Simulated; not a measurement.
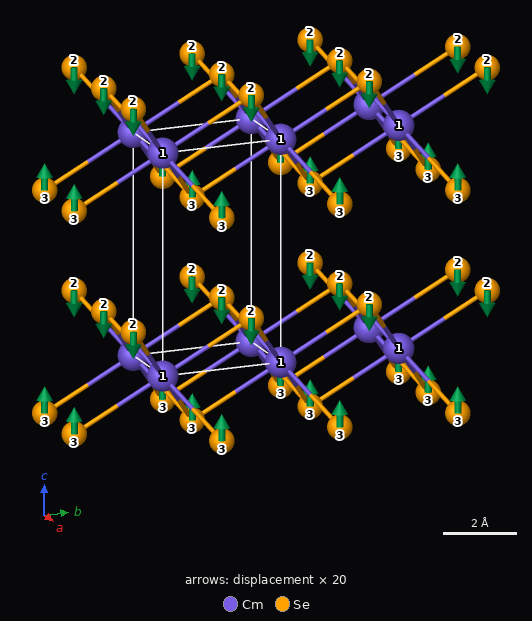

A relaxation of a crystal of CmSe2 (built on the CdI2 type). The starting structure is drawn; green arrows show the displacements, magnified 20 times.

Style: ball-and-stick. Shown: the cell of the calculation, repeated 1 × 2 × 1 with one cell outlined, slightly off an axis.

Case: volume 33.063 Å^3/atom.

The calculation used DFT PBE+U, scalar-relativistic, plane waves, PAW.

Input file:
```yaml
crystal:
  lattice:
    - [4.2989303157, 0.0, 0.0]
    - [-2.1494651578, 3.7229828625, 0.0]
    - [0.0, 0.0, 6.1973566881]
  atoms:
    - { symbol: Cm, position: [0.0, 0.0, 0.0], spin: 7.42 }
    - { symbol: Se, position: [0.3333333333, 0.6666666667, 0.2490045743] }
    - { symbol: Se, position: [0.6666666667, 0.3333333333, 0.7509954257] }
basis:
  ecutwfc: 420
  ecutrho_ratio: 4
kpoints:
  mp_grid: { grid: [8, 8, 4] }
hamiltonian:
  xc: pbe
  hubbard:
    sites:
      - { species: Cm, l: f, u_eff: 4.0, starting_ns: start.occupation_matrices }
    ns_hold: { iters: 6 }
scf:
  occupations: { method: gaussian, width: 0.05 }
  lower_state_search: "off"
output:
  forces: true
  stress: true
  eigenvalues: true
  populations: true
magnetization:
  spin_polarized: true
relax:
  f_tol: 0.01
  max_steps: 40
  cell: { stress_tol: 0.1, fix: [volume] }
```

Atoms of which element are displaced furthest, and by how much?

Selenium: up to 0.037 Å, against 0.000 Å for curium.

What did the optimiser do to the structure, and how much energy did it gain?

The largest moves, 0.037 Å, are those of Se2 and Se3. Se3 goes along +c. Cm stays in place. The cell stays as it was. Some distances before and after: Cm1–Se2 2.923 → 2.903 Å. The space group stays P-3m1 (No. 164). Over 2 accepted moves (3 points after the start) the energy falls by 2.1 meV per atom. The largest force component goes from 0.16 to 0.0015 eV/Å. Pressure: −0.87 GPa at the start and −0.09 GPa at the end. At 1 point the geometry stayed and the basis and grid were re-selected for the new cell (energy shift of less than 0.05 meV per atom at most each time). The run may lie on a higher electronic state than the lowest, so the end point isn't shown to be the ground-state structure. The run took roughly 2 core-minutes on a shared host.

Hardware used: 2 threads of Arm Neoverse V1. The machine was shared, and the program was a development build.
